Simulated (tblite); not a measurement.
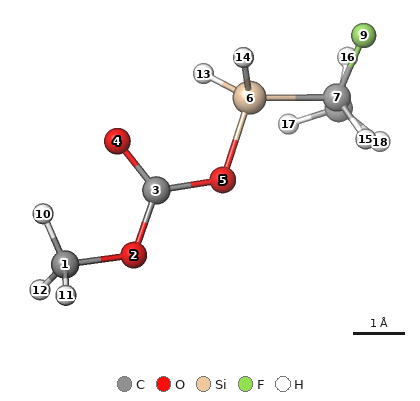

*The starting structure (ball-and-stick view, seen at a tilt; atoms are numbered from 1 in the order of the input).*

Bond lengths as drawn: C–C 1.51 Å, C–F 1.39 Å, C–H 1.08 to 1.12 Å, C–O 1.25 to 1.45 Å, C–Si 1.85 Å, H–Si 1.45 to 1.48 Å and O–Si 1.76 Å.

## C4H9FO3Si: geometry relaxation (part 1 of 2)

The run: geometry relaxation of C4H9FO3Si. Method and program: GFN2-xTB geometry optimisation, gas phase (tblite 0.8.0).

It belongs to a series of runs on one base structure; here: constitutional isomer.

### The input
```
{"job": {"kind": "relax", "xc": "GFN2-xTB", "basis": "xTB"}, "charge": 0, "multiplicity": 1}
C      4.076800    -0.035400    -0.484800
O      2.799400     0.429900     0.010300
C      1.698900    -0.415400    -0.056600
O      1.797900    -1.545300    -0.577400
O      0.453500     0.006700     0.428500
Si    -0.931200    -1.073000     0.300900
C     -2.484600    -0.248600     0.889100
C     -3.168900     0.520400    -0.211000
F     -3.272900    -1.278500     1.394800
H      3.966600    -1.109300    -0.735600
H      4.826400     0.154700     0.268500
H      4.238400     0.561300    -1.405300
H     -1.072100    -1.379800    -1.135800
H     -0.624100    -2.266500     1.072300
H     -2.218500     0.456000     1.720800
H     -4.021900    -0.121200    -0.538300
H     -2.493900     0.598600    -1.077700
H     -3.578600     1.486800     0.125700
```

The first line tells a small driver script what to run in tblite; the rest is the geometry in Å.

Run as:
```bash
OMP_NUM_THREADS=1 python <driver script> task.json out
```

### What the program printed
```
step      E/eV     max force
  0    -866.89122    3.408
  1    -867.25070    3.052
  2    -867.43999    1.225
  3    -867.52795    1.024
  4    -867.60305    0.414
  5    -867.62130    0.390
  6    -867.66006    0.382
  7    -867.68354    0.467
  8    -867.71369    0.396
  9    -867.72665    0.277
 10    -867.73324    0.216
 11    -867.73843    0.192
 12    -867.74396    0.175
 13    -867.74821    0.148
 14    -867.75157    0.145
 15    -867.75508    0.152
 16    -867.76017    0.173
 17    -867.76691    0.193
 18    -867.77372    0.173
 19    -867.77899    0.170
 20    -867.78338    0.187
 21    -867.78794    0.190
 22    -867.79303    0.193
 23    -867.79805    0.180
 24    -867.80223    0.183
 25    -867.80594    0.176
 26    -867.81017    0.173
 27    -867.81545    0.189
 28    -867.82087    0.196
 29    -867.82536    0.188
 30    -867.82900    0.163
 31    -867.83199    0.126
 32    -867.83473    0.139
 33    -867.83734    0.116
 34    -867.83998    0.150
 35    -867.84332    0.203
 36    -867.84801    0.222
 37    -867.85512    0.316
 38    -867.86327    0.276
 39    -867.86846    0.138
 40    -867.87042    0.125
 41    -867.87226    0.103
 42    -867.87434    0.095
 43    -867.87596    0.089
 44    -867.87705    0.078
 45    -867.87784    0.048
 46    -867.87843    0.052
 47    -867.87887    0.048
 48    -867.87925    0.049
 49    -867.87958    0.041
 50    -867.87984    0.040
 51    -867.88009    0.042
 52    -867.88041    0.047
 53    -867.88084    0.052
 54    -867.88134    0.055
 55    -867.88178    0.060
 56    -867.88215    0.047
 57    -867.88252    0.046
 58    -867.88293    0.045
 59    -867.88328    0.042
 60    -867.88350    0.033
 61    -867.88365    0.034
 62    -867.88383    0.031
 63    -867.88407    0.034
 64    -867.88430    0.037
 65    -867.88444    0.032
 66    -867.88453    0.024
 67    -867.88460    0.022
 68    -867.88471    0.020
 69    -867.88481    0.022
 70    -867.88489    0.021
 71    -867.88496    0.022
 72    -867.88506    0.023
 73    -867.88520    0.030
 74    -867.88542    0.038
 75    -867.88572    0.042
 76    -867.88611    0.054
 77    -867.88661    0.071
 78    -867.88725    0.085
 79    -867.88804    0.086
 80    -867.88890    0.069
 81    -867.88966    0.059
 82    -867.89025    0.061
 83    -867.89082    0.064
 84    -867.89157    0.066
 85    -867.89175    0.188
 86    -867.89235    0.128
 87    -867.89371    0.059
 88    -867.89427    0.055
 89    -867.89513    0.057
 90    -867.89543    0.048
 91    -867.89603    0.038
 92    -867.89638    0.034
 93    -867.89664    0.027
 94    -867.89679    0.031
 95    -867.89694    0.029
 96    -867.89709    0.031
 97    -867.89726    0.029
 98    -867.89740    0.036
 99    -867.89755    0.029
100    -867.89769    0.028
101    -867.89786    0.024
102    -867.89799    0.023
103    -867.89808    0.020
104    -867.89814    0.020
105    -867.89822    0.024
106    -867.89833    0.025
107    -867.89851    0.050
108    -867.89878    0.034
109    -867.89906    0.035
110    -867.89920    0.052
111    -867.89932    0.036
112    -867.89943    0.027
113    -867.89968    0.027
114    -867.89990    0.032
115    -867.90015    0.037
116    -867.90037    0.039
117    -867.90065    0.034
118    -867.90102    0.046
119    -867.90143    0.050
120    -867.90172    0.037
121    -867.90183    0.051
122    -867.90201    0.031
123    -867.90212    0.030
124    -867.90233    0.026
125    -867.90244    0.024
126    -867.90253    0.021
127    -867.90259    0.016
128    -867.90266    0.020
129    -867.90271    0.018
130    -867.90276    0.018
131    -867.90279    0.009
```

### Trajectory as extended XYZ (Å, eV, eV/Å), 12 of the 132 frames kept, from step=0 to step=131
```
18
Properties=species:S:1:pos:R:3:forces:R:3 step=0 energy=-866.89122
C     4.0768   -0.0354   -0.4848   -1.4590  -0.1640  -0.8240
O     2.7994    0.4299    0.0103   -2.2970  -0.8560   0.6070
C     1.6989   -0.4154   -0.0566   -0.3240  -2.0310  -1.0350
O     1.7979   -1.5453   -0.5774   -0.3470   3.0350   1.5110
O     0.4535    0.0067    0.4285    2.0820  -0.8810  -0.8870
Si   -0.9312   -1.0730    0.3009    2.7900  -0.4250  -0.9540
C    -2.4846   -0.2486    0.8891    0.4960   1.1480   1.1080
C    -3.1689    0.5204   -0.2110   -1.1560  -0.4760  -0.6260
F    -3.2729   -1.2785    1.3948   -0.1720   0.4690   0.0800
H     3.9666   -1.1093   -0.7356    0.2840   0.5010   0.1340
H     4.8264    0.1547    0.2685    0.0380   0.0220   0.1170
H     4.2384    0.5613   -1.4053    0.2580  -0.3960   0.4520
H    -1.0721   -1.3798   -1.1358    0.0490   0.0610   0.2230
H    -0.6241   -2.2665    1.0723    0.0140   0.0330   0.1260
H    -2.2185    0.4560    1.7208   -0.5980  -0.6550  -0.1570
H    -4.0219   -0.1212   -0.5383    0.4500   0.5820   0.0850
H    -2.4939    0.5986   -1.0777   -0.4360   0.4610   0.3790
H    -3.5786    1.4868    0.1257    0.3310  -0.4320  -0.3380
18
Properties=species:S:1:pos:R:3:forces:R:3 step=12 energy=-867.74396
C     3.9254   -0.0240   -0.4647   -0.0380   0.0040  -0.0420
O     2.6428    0.3580    0.0359    0.0280  -0.0670  -0.0510
C     1.6641   -0.5232   -0.1043   -0.0240   0.0140   0.0660
O     1.7698   -1.6139   -0.5928   -0.0320  -0.0010  -0.0070
O     0.5303   -0.0531    0.3790    0.0150   0.1480   0.0170
Si   -0.7731   -1.0834    0.2637   -0.1310  -0.0870  -0.0180
C    -2.3644   -0.1879    0.8780    0.1080   0.0260   0.0260
C    -3.1561    0.5238   -0.2221   -0.0090  -0.0580   0.0230
F    -3.1554   -1.2311    1.3757    0.0100   0.1340  -0.0020
H     3.9235   -1.0890   -0.7188    0.0200   0.1300   0.0520
H     4.6599    0.1893    0.3127   -0.0570  -0.0150  -0.0470
H     4.1412    0.5692   -1.3578   -0.0100  -0.0430   0.0900
H    -0.9745   -1.3772   -1.1467   -0.0060  -0.0860  -0.0980
H    -0.5219   -2.2396    1.1063    0.0130  -0.0500   0.0450
H    -2.2234    0.4736    1.7431    0.0840  -0.0930  -0.1220
H    -3.9762   -0.1264   -0.5187   -0.0010   0.0130  -0.0180
H    -2.5482    0.7102   -1.1043    0.0350   0.0550   0.0780
H    -3.5726    1.4661    0.1241   -0.0050  -0.0240   0.0080
18
Properties=species:S:1:pos:R:3:forces:R:3 step=24 energy=-867.80223
C     3.8574   -0.0075   -0.4391    0.0260   0.0360  -0.0020
O     2.5651    0.3591    0.0330   -0.0310   0.0420  -0.0290
C     1.5905   -0.5202   -0.1051    0.0110  -0.0330   0.0450
O     1.6986   -1.6308   -0.5530    0.0840   0.0130  -0.0310
O     0.4452   -0.0426    0.3281   -0.0480  -0.0730  -0.0780
Si   -0.7817   -1.1803    0.1926    0.0050  -0.0260   0.0060
C    -2.2946   -0.2068    0.8420   -0.0400   0.1060  -0.0460
C    -3.1092    0.5397   -0.2134   -0.0590   0.0080  -0.0190
F    -3.1429   -1.1177    1.4762    0.0580   0.0750  -0.0450
H     3.8916   -1.0663   -0.6952   -0.0460  -0.0350   0.0590
H     4.5697    0.2265    0.3491    0.0270  -0.0350   0.0440
H     4.0840    0.5877   -1.3217    0.0090   0.0590  -0.0790
H    -0.9357   -1.5442   -1.2076   -0.0450  -0.0180  -0.0210
H    -0.4876   -2.2679    1.1074    0.0110  -0.1010   0.0130
H    -1.9776    0.4743    1.6383   -0.0540   0.0660   0.0380
H    -3.8827   -0.1262   -0.5869    0.0040  -0.0650  -0.0150
H    -2.5026    0.8473   -1.0633    0.0840   0.0100   0.1620
H    -3.5962    1.4176    0.2068    0.0050  -0.0290  -0.0010
18
Properties=species:S:1:pos:R:3:forces:R:3 step=36 energy=-867.84801
C     3.8099    0.0390   -0.4144    0.0250   0.0020  -0.0460
O     2.4850    0.3948   -0.0256    0.0830  -0.0310   0.0400
C     1.5744   -0.5589   -0.1444    0.0160   0.0550  -0.2140
O     1.7814   -1.6718   -0.5462   -0.0980  -0.0170   0.0940
O     0.3855   -0.1249    0.2101    0.0460  -0.1380   0.0300
Si   -0.8301   -1.2717    0.1645   -0.0750  -0.0650   0.0230
C    -2.2528   -0.1750    0.8574    0.1080  -0.0090   0.0130
C    -3.0600    0.5608   -0.1995   -0.0940  -0.0200  -0.0530
F    -3.1178   -0.9815    1.5964    0.0220   0.0740  -0.0480
H     3.8331   -1.0286   -0.6427    0.1190   0.0300   0.0130
H     4.4914    0.2768    0.4027   -0.0830   0.0040  -0.0020
H     4.0776    0.6141   -1.3013    0.0010   0.0220   0.0160
H    -1.0323   -1.7078   -1.2207   -0.0250   0.0890   0.1530
H    -0.5048   -2.3796    1.0624   -0.0540   0.1270  -0.0560
H    -1.8509    0.5527    1.5749   -0.0160  -0.0740   0.0580
H    -3.7052   -0.1465   -0.7101    0.0350  -0.0850  -0.1390
H    -2.3922    1.0297   -0.9185   -0.0440  -0.0120   0.0520
H    -3.7008    1.3197    0.2433    0.0350   0.0500   0.0670
18
Properties=species:S:1:pos:R:3:forces:R:3 step=48 energy=-867.87925
C     3.8258    0.0619   -0.4212   -0.0020   0.0050   0.0000
O     2.4700    0.3618   -0.1035    0.0060  -0.0240   0.0270
C     1.5880   -0.6216   -0.2016   -0.0020  -0.0150  -0.0280
O     1.8153   -1.7405   -0.5664    0.0190  -0.0060   0.0080
O     0.3954   -0.1998    0.1677    0.0110   0.0140   0.0080
Si   -0.8659   -1.2843    0.1910   -0.0090   0.0140   0.0100
C    -2.2490   -0.1506    0.8834   -0.0350   0.0210   0.0060
C    -3.0425    0.5641   -0.1990   -0.0220   0.0170  -0.0170
F    -3.1350   -0.9312    1.6238    0.0070  -0.0200  -0.0080
H     3.9352   -1.0021   -0.6363   -0.0120   0.0090  -0.0100
H     4.4366    0.3393    0.4377    0.0040   0.0100  -0.0140
H     4.1118    0.6537   -1.2905    0.0200   0.0000  -0.0040
H    -1.1631   -1.6961   -1.1750    0.0110  -0.0310  -0.0360
H    -0.5670   -2.3970    1.0774    0.0040  -0.0070   0.0430
H    -1.8554    0.5805    1.6000    0.0100  -0.0110   0.0080
H    -3.5646   -0.1680   -0.8101   -0.0030   0.0130  -0.0110
H    -2.3666    1.1353   -0.8292   -0.0110   0.0140   0.0200
H    -3.7778    1.2360    0.2400    0.0040  -0.0040  -0.0030
18
Properties=species:S:1:pos:R:3:forces:R:3 step=60 energy=-867.88350
C     3.8343    0.0661   -0.4270   -0.0030   0.0020  -0.0050
O     2.4777    0.3468   -0.0975   -0.0040   0.0040   0.0150
C     1.6007   -0.6408   -0.2076   -0.0020   0.0000   0.0110
O     1.8375   -1.7572   -0.5722   -0.0110   0.0050   0.0040
O     0.4046   -0.2196    0.1559   -0.0050   0.0010  -0.0010
Si   -0.8696   -1.2888    0.1942    0.0060   0.0010   0.0060
C    -2.2623   -0.1534    0.8711    0.0050   0.0050  -0.0030
C    -3.0552    0.5824   -0.1978    0.0080  -0.0020  -0.0100
F    -3.1451   -0.9487    1.6003   -0.0130  -0.0130  -0.0270
H     3.9559   -0.9948   -0.6481   -0.0100  -0.0110  -0.0090
H     4.4505    0.3483    0.4262   -0.0070   0.0080  -0.0010
H     4.1054    0.6652   -1.2959    0.0190   0.0030  -0.0130
H    -1.1444   -1.7437   -1.1648   -0.0070  -0.0130   0.0180
H    -0.5871   -2.3628    1.1354    0.0070  -0.0170  -0.0060
H    -1.8684    0.5627    1.6018    0.0010   0.0260   0.0130
H    -3.5550   -0.1346   -0.8448    0.0080   0.0120  -0.0010
H    -2.3785    1.1889   -0.7933   -0.0150   0.0070   0.0050
H    -3.8098    1.2256    0.2524    0.0210  -0.0170   0.0040
```

Cost: the GFN2-xTB geometry optimisation behind this (18 atoms in its input) took 1.1 s on one thread of Arm Neoverse V1, with a peak memory of 0.18 GiB. The host was shared, so the time is rough.
